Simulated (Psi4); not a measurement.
# triplet C3H6O: levels of theory compared

We compute a comparison of 4 runs (U-wB97X/cc-pVDZ, UB2PLYP/cc-pVDZ, UB3LYP/cc-pVDZ, UCAM-B3LYP/cc-pVDZ) of triplet C3H6O. 

Program for the calculation: Psi4 1.11.

### 1 The system as given

C3H6O: 10 atoms, total charge 0, spin state triplet. SMILES of the parent species: `CCC=O`. Geometry: relaxed at PBE0-D4/def2-TZVP. That shape belongs to the parent species and isn't relaxed for this state.

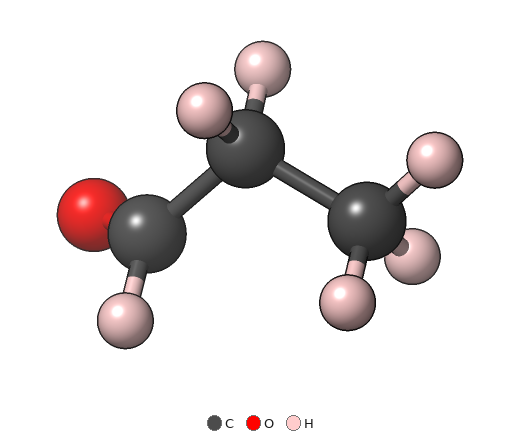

Viewed from a chosen angle; carbon dark grey, oxygen red, hydrogen pink.

### 2 Energy and forces at U-wB97X/cc-pVDZ (run 1)

run_ase.py reads:

```python
import numpy as np
from ase.calculators.psi4 import Psi4
from ase import Atoms

mol = Atoms(['C', 'C', 'C', 'O', 'H', 'H', 'H', 'H', 'H', 'H'], positions=[
    [-0.707700, 0.551310, 0.734520],
    [0.009990, -0.611320, 0.059310],
    [0.904630, -0.138160, -1.046290],
    [0.876860, -0.536860, -2.177460],
    [-1.291210, 0.203260, 1.587990],
    [0.002580, 1.297550, 1.100060],
    [-1.389300, 1.048470, 0.041120],
    [-0.687970, -1.346680, -0.344940],
    [0.650120, -1.119310, 0.792320],
    [1.632020, 0.651720, -0.746620],
])
calc = Psi4(atoms=mol, method='wb97x', basis='cc-pVDZ', memory='2200MB', num_threads=1, charge=0, multiplicity=3, label='calc', reference='uks')
calc.psi4.set_options({'puream': True, 'e_convergence': 1e-09, 'd_convergence': 1e-08, 'scf_type': 'pk', 'dft_radial_points': 99, 'dft_spherical_points': 590, 'maxiter': 100})
mol.calc = calc

forces = mol.get_forces()
print(f'energy: {mol.get_potential_energy():.6f} eV')
print('forces / eV A^-1')
print(np.round(forces, 5))
```

The run is started by

```
$ python run_ase.py
```

calc.dat:

```text
[...]
  Running in c1 symmetry.
[...]
  Nuclear repulsion =  117.065189229415580
[...]
  Multiplicity = 3
[...]
  Nalpha       = 17
  Nbeta        = 15
[...]
    Number of basis functions: 86
[...]
   @UKS iter   1:  -192.81740443501505   -4.39992e-01   5.71352e-03 ADIIS/DIIS
[...]
   @UKS iter  16:  -192.96146409078676   -2.40163e-11   8.52121e-09 DIIS
[...]
   @S^2 Observed:                2.006208597E+00
[...]
  @UKS Final Energy:  -192.96146409078676
   => Energetics <=
    Nuclear Repulsion Energy =            117.0651892294155800
    One-Electron Energy =                -492.2826363364818008
    Two-Electron Energy =                 201.0094929086193929
    DFT Exchange-Correlation Energy =     -18.7535098923399310
    Empirical Dispersion Energy =           0.0000000000000000
    VV10 Nonlocal Energy =                  0.0000000000000000
    Total Energy =                       -192.9614640907867624
  UHF NO Occupations:
  HONO-2 :   15  A 1.9988712
  HONO-1 :   16  A 1.0000000
[...]
 Multipole Moments:
 ------------------------------------------------------------------------------------
     Multipole            Electronic (a.u.)      Nuclear  (a.u.)        Total (a.u.)
 ------------------------------------------------------------------------------------
 L = 1.  Multiply by 2.5417464519 to convert [e a0] to [Debye]
 Dipole X            :          2.4269759           -2.5070238           -0.0800478
 Dipole Y            :         -1.5340013            1.6781504            0.1441491
 Dipole Z            :         -5.1098838            5.7019144            0.5920306
 Magnitude           :                                                    0.6145623
[...]
  -Total Gradient:
     Atom            X                  Y                   Z
    ------   -----------------  -----------------  -----------------
       1        0.001610887818     0.003991835268     0.002366755293
       2        0.000306593377    -0.002145094758    -0.006804952353
       3       -0.014494526182    -0.062372956849    -0.134061163768
       4        0.002917333104     0.049999796062     0.139919247850
       5        0.003936786137     0.002709482594    -0.006427506767
       6       -0.004167372894    -0.003118248282    -0.001441729016
       7        0.003065115193    -0.002912015335     0.004008122214
       8        0.004577238212     0.003623366745     0.001008748258
       9        0.000786158695     0.005724402243    -0.005914642403
      10        0.001452705566     0.004465860534     0.007237775904
[...]
```

The script printed:

```text
energy: -5250.748887 eV
forces / eV A^-1
[[-0.08284 -0.20527 -0.1217 ]
 [-0.01577  0.11031  0.34992]
 [ 0.74534  3.20735  6.8937 ]
 [-0.15002 -2.57109 -7.19494]
 [-0.20244 -0.13933  0.33052]
 [ 0.21429  0.16035  0.07414]
 [-0.15761  0.14974 -0.20611]
 [-0.23537 -0.18632 -0.05187]
 [-0.04043 -0.29436  0.30414]
 [-0.0747  -0.22964 -0.37218]]
```

It took 65 s on 1 thread of AMD EPYC 7R43 (Zen 3), shared host; peak memory 1.1 GiB.

### 3 The energy at UB2PLYP/cc-pVDZ (density fitting for correlation) (run 2)

job.inp reads:

```
memory 2.2 GB

molecule mol {
  0 3
  C
  C 1 1.524039
  C 2 1.49887 1 111.53407
  O 3 1.199699 2 125.22307 1 -126.18662
  H 1 1.090887 2 110.80047 3 -175.36362
  H 1 1.093157 5 107.68207 2 -121.91051
  H 1 1.092039 5 107.94858 6 -116.23601
  H 2 1.091476 3 108.73365 4 -2.01373
  H 2 1.097781 8 107.964 3 -115.62571
  H 3 1.114813 4 120.2666 2 -179.56668
  units angstrom
  symmetry c1
  no_reorient
  no_com
}

set {
  reference            uks
  puream               true
  e_convergence        1e-09
  d_convergence        1e-08
  scf_type             pk
  dft_radial_points    99
  dft_spherical_points 590
  num_frozen_docc      4
  maxiter              100
}

E, wfn = energy('b2plyp/cc-pVDZ', return_wfn=True)
print_variables()
```

The run is started by

```
$ psi4 job.inp job.out -n 1
```

job.out:

```text
[...]
  Running in c1 symmetry.
[...]
  Nuclear repulsion =  117.065215925834437
[...]
  Multiplicity = 3
[...]
  Nalpha       = 17
  Nbeta        = 15
[...]
    Number of basis functions: 86
[...]
   @UKS iter   1:  -192.44476235362541   -3.72012e-01   6.21216e-03 ADIIS/DIIS
[...]
   @UKS iter  17:  -192.62083178515081   -1.67688e-11   9.30800e-09 DIIS
[...]
   @S^2 Observed:                2.009811977E+00
[...]
    Orbital Energies [Eh]
    ---------------------
    Alpha Occupied:
       1A    -19.810887     2A    -10.646549     3A    -10.644988
       4A    -10.621521     5A     -1.273857     6A     -0.905730
       7A     -0.764902     8A     -0.683228     9A     -0.601932
      10A     -0.563623    11A     -0.551221    12A     -0.508077
      13A     -0.464701    14A     -0.441139    15A     -0.417670
      16A     -0.385579    17A     -0.176681
    Alpha Virtual:
      18A      0.116653    19A      0.140679    20A      0.159337
      21A      0.179261    22A      0.194116    23A      0.200728
      24A      0.271071    25A      0.310545    26A      0.342707
[...]
  @UKS Final Energy:  -192.62083178515081
   => Energetics <=
    Nuclear Repulsion Energy =            117.0652159258344369
    One-Electron Energy =                -492.1919662588570077
    Two-Electron Energy =                 195.4914659746400503
    DFT Exchange-Correlation Energy =     -12.9855474267682691
    Empirical Dispersion Energy =           0.0000000000000000
    VV10 Nonlocal Energy =                  0.0000000000000000
    Total Energy =                       -192.6208317851508127
  UHF NO Occupations:
  HONO-2 :   15  A 1.9982602
  HONO-1 :   16  A 1.0000000
[...]
 Multipole Moments:
 ------------------------------------------------------------------------------------
     Multipole            Electronic (a.u.)      Nuclear  (a.u.)        Total (a.u.)
 ------------------------------------------------------------------------------------
 L = 1.  Multiply by 2.5417464519 to convert [e a0] to [Debye]
 Dipole X            :         -1.6430332            1.9584072            0.3153740
 Dipole Y            :         -3.3137693            3.5927776            0.2790083
 Dipole Z            :          4.6148173           -4.9869588           -0.3721415
 Magnitude           :                                                    0.5619570
[...]
```

It took 49 s on 1 thread of AMD EPYC 7R43 (Zen 3), shared host; peak memory 0.99 GiB.

Run 3 isn't shown in full; the table further down has it.

### 4 Energy and forces at UCAM-B3LYP/cc-pVDZ (run 4)

c3h6o.xyz reads:

```xyz
10
C3H6O
C     -0.707700     0.551310     0.734520
C      0.009990    -0.611320     0.059310
C      0.904630    -0.138160    -1.046290
O      0.876860    -0.536860    -2.177460
H     -1.291210     0.203260     1.587990
H      0.002580     1.297550     1.100060
H     -1.389300     1.048470     0.041120
H     -0.687970    -1.346680    -0.344940
H      0.650120    -1.119310     0.792320
H      1.632020     0.651720    -0.746620
```

job.py reads:

```python
import psi4

psi4.set_memory('2200 MB')
psi4.set_num_threads(1)
psi4.set_output_file('c3h6o.out', False)

with open('c3h6o.xyz') as f:
    atoms = ''.join(f.readlines()[2:])
m = psi4.geometry('0 3\n' + atoms + 'symmetry c1\nno_reorient\nno_com')

options = {'basis': 'cc-pVDZ', 'reference': 'uks', 'puream': True, 'e_convergence': 1e-09, 'd_convergence': 1e-08, 'scf_type': 'pk', 'dft_radial_points': 99, 'dft_spherical_points': 590, 'maxiter': 100}
psi4.set_options(options)

energy_value, wavefunction = psi4.gradient("cam-b3lyp", return_wfn=True)
print('gradient / Eh bohr^-1')
print(energy_value.np.round(6))
print(f'energy = {wavefunction.energy():.10f} Eh')
```

The run is started by

```
$ python job.py
```

c3h6o.out:

```text
[...]
  Running in c1 symmetry.
[...]
  Nuclear repulsion =  117.065189229415580
[...]
  Multiplicity = 3
[...]
  Nalpha       = 17
  Nbeta        = 15
[...]
    Number of basis functions: 86
[...]
   @UKS iter   1:  -192.71523882147125   -3.24661e-01   6.90966e-03 DIIS/ADIIS
[...]
   @UKS iter  16:  -192.91425563771620   -1.05160e-11   8.07771e-09 DIIS
[...]
   @S^2 Observed:                2.005799232E+00
[...]
  @UKS Final Energy:  -192.91425563771620
   => Energetics <=
    Nuclear Repulsion Energy =            117.0651892294155800
    One-Electron Energy =                -492.3285930538473281
    Two-Electron Energy =                 201.9400132270109509
    DFT Exchange-Correlation Energy =     -19.5908650402953946
    Empirical Dispersion Energy =           0.0000000000000000
    VV10 Nonlocal Energy =                  0.0000000000000000
    Total Energy =                       -192.9142556377161952
  UHF NO Occupations:
  HONO-2 :   15  A 1.9988228
  HONO-1 :   16  A 1.0000000
[...]
 Multipole Moments:
 ------------------------------------------------------------------------------------
     Multipole            Electronic (a.u.)      Nuclear  (a.u.)        Total (a.u.)
 ------------------------------------------------------------------------------------
 L = 1.  Multiply by 2.5417464519 to convert [e a0] to [Debye]
 Dipole X            :        -13.6279029           13.5543252           -0.0735777
 Dipole Y            :          9.1166143           -8.9741015            0.1425128
 Dipole Z            :         31.7786142          -31.1890037            0.5896105
 Magnitude           :                                                    0.6110353
[...]
  -Total Gradient:
     Atom            X                  Y                   Z
    ------   -----------------  -----------------  -----------------
       1        0.001585309282     0.003927911226     0.002447635828
       2        0.000567871533    -0.002198955832    -0.007154841435
       3       -0.014007370161    -0.060365352679    -0.128737094829
       4        0.002645934832     0.048526664973     0.135632512063
       5        0.003871611390     0.002765549603    -0.006444479135
       6       -0.003879500198    -0.002953595778    -0.001348526072
       7        0.002852141587    -0.002834207534     0.003740432852
       8        0.004260909958     0.003289884224     0.000957459411
       9        0.000903149406     0.005578315607    -0.005933183348
      10        0.001199656106     0.004259749811     0.006845841375
[...]
```

On the terminal:

```text
gradient / Eh bohr^-1
[[ 0.001585  0.003928  0.002448]
 [ 0.000568 -0.002199 -0.007155]
 [-0.014007 -0.060365 -0.128737]
 [ 0.002646  0.048527  0.135633]
 [ 0.003872  0.002766 -0.006444]
 [-0.00388  -0.002954 -0.001349]
 [ 0.002852 -0.002834  0.00374 ]
 [ 0.004261  0.00329   0.000957]
 [ 0.000903  0.005578 -0.005933]
 [ 0.0012    0.00426   0.006846]]
energy = -192.9142556377 Eh
```

It took 73 s on 1 thread of AMD EPYC 7R43 (Zen 3), shared host; peak memory 1.1 GiB.

### 5 The series

| run | level | task | frozen core orbitals | energy (Eh) | dipole moment (D) | HOMO energy (eV) | LUMO energy (eV) | wall time |
| --- | --- | --- | --- | --- | --- | --- | --- | --- |
| 1 | U-wB97X/cc-pVDZ | gradient | 0 | -192.961464 | 1.56 | -5.78 | -1.72 | 65 s |
| 2 | UB2PLYP/cc-pVDZ (density fitting for correlation) | energy | 4 | -192.804058 | – | -4.81 | -1.85 | 49 s |
| 3 | UB3LYP/cc-pVDZ | gradient | 0 | -193.015777 | 1.56 | -3.13 | – | 82 s |
| 4 | UCAM-B3LYP/cc-pVDZ | gradient | 0 | -192.914256 | 1.55 | -4.80 | -2.76 | 73 s |

### 6 Summary of results

| quantity | value |
| --- | --- |
| run 4: total energy | -192.91426 Eh |
| run 4: dipole moment | 1.55 D |
| run 4: HOMO energy (highest over α and β) | -4.80 eV |
| run 4: LUMO energy (lowest over α and β) | -2.76 eV |
| run 4: ⟨S²⟩ | 2.006 |
| run 4: largest force on an atom | 7.409 eV/Å |

**Reading.** Over runs 1, 3, 4 the dipole moment (its size) runs from 1.55 D (UCAM-B3LYP/cc-pVDZ) to 1.56 D (U-wB97X/cc-pVDZ). Totals of different functionals can't be ranked against each other. All runs together took 4.5 min, the longest 82 s.
